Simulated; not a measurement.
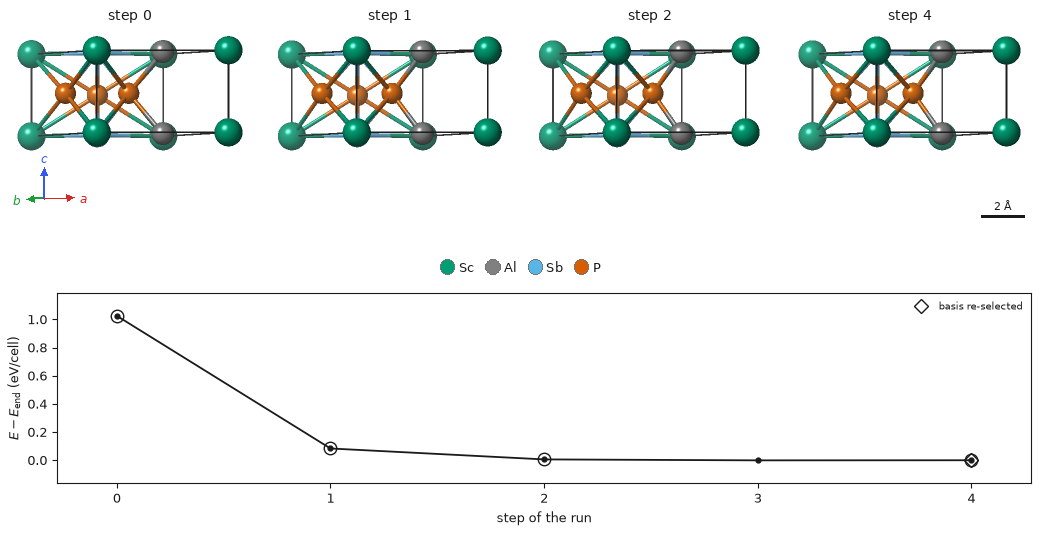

Frames of a relaxation of crystalline ScAlSbP₃ (a generated structure, set up in P-6m2) (coarse preliminary run), marked on the history of the run. Style: ball-and-stick. Shown: the cell of the calculation, from a free direction.

The calculation used DFT PBE, scalar-relativistic, plane waves, PAW.

The input:
```yaml
crystal:
  lattice:
    - [6.18487696, 0.0, 0.0]
    - [-3.09243848, 5.35626056, 0.0]
    - [0.0, 0.0, 3.85729119]
  atoms:
    - { symbol: Sc, position: [0.0, 0.0, 0.0] }
    - { symbol: Al, position: [0.66666667, 0.33333333, 0.0] }
    - { symbol: Sb, position: [0.33333333, 0.66666667, 0.0] }
    - { symbol: P, position: [0.012965, 0.5064825, 0.5] }
    - { symbol: P, position: [0.4935175, 0.5064825, 0.5] }
    - { symbol: P, position: [0.4935175, 0.987035, 0.5] }
basis:
  ecutwfc: 420
kpoints:
  mp_grid: { grid: [3, 3, 4] }
hamiltonian:
  xc: pbe
scf:
  occupations: { method: gaussian, width: 0.1 }
  lower_state_search: "off"
output:
  forces: true
  stress: true
  eigenvalues: true
relax:
  adjacent_minimum: "off"
  f_tol: 0.04
  max_steps: 70
  cell: { stress_tol: 0.4 }
```

Run as
```bash
dft run input.yaml --threads 1 --pin off --max-ram 2560MiB --backend cpu --events-out ev --progress --plain --runs-dir out
```

What happens along the run?

After 3 accepted moves (4 points after the start) the energy has fallen by 1.025 eV per cell of the calculation. Largest force component: 2.5 eV/Å at the start, 0.019 eV/Å at the end. Pressure: −0.12 GPa at the start and 0.10 GPa at the end. At 1 point the geometry stayed and the basis and grid were re-selected for the new cell (energy shift of 0.7 meV per cell of the calculation at most each time). The largest moves relative to the cell, 0.26 Å, are those of P4, P5 and P6. P4 goes along [−2 −1 0]. Sc and Sb and Al stay in place. Cell: a = b 6.185 → 6.094 Å (−1.5 %), c 3.857 → 3.846 Å (−0.3 %). Volume −3.2 %. Some distances before and after: P4–P5 3.213 → 2.708 Å, P4–P5 (another image) 2.972 → 3.385 Å, Al2–P4 2.676 → 2.478 Å, Sb3–P4 2.582 → 2.742 Å. Among the angles between lasting bonds that change: P4–Al2–P4 92.2° → 101.8°, Al2–P4–Al2 92.2° → 101.8°, Sb3–P4–Sb3 96.7° → 89.1°. The space group stays P-6m2 (No. 187). Energy changes below include the shifts from bases selected anew. From step 0 to 1: P atoms move most (0.19 Å), volume −1.5 %, energy −0.942 eV per cell of the calculation. From step 1 to 2: P atoms move most (0.07 Å), volume −3.2 %, energy −77.7 meV per cell of the calculation. From step 2 to 4: volume +1.5 %, energy −6.0 meV per cell of the calculation.

```csv
step,"E − E(0), meV/atom","largest force component, eV/Å","pressure, GPa","volume, Å³/atom",note
0,0.00,2.5430,-0.12,21.297,
1,-156.92,0.6677,-1.17,20.978,
2,-169.86,0.0289,1.09,20.305,
3,-170.98,0.0185,0.11,20.612,
4,-170.86,0.0186,0.10,20.612,"same geometry, new basis"
```

Limits of the set-up: the k-point mesh may be coarse for a cell with partly filled bands.

Timing: the PBE cell relaxation behind this (6 atoms in its input) needed 11 s of wall time on one thread of Intel Xeon 6975P-C (Granite Rapids), with a peak memory of 0.41 GiB. The host was shared with other jobs. The program was a development build.
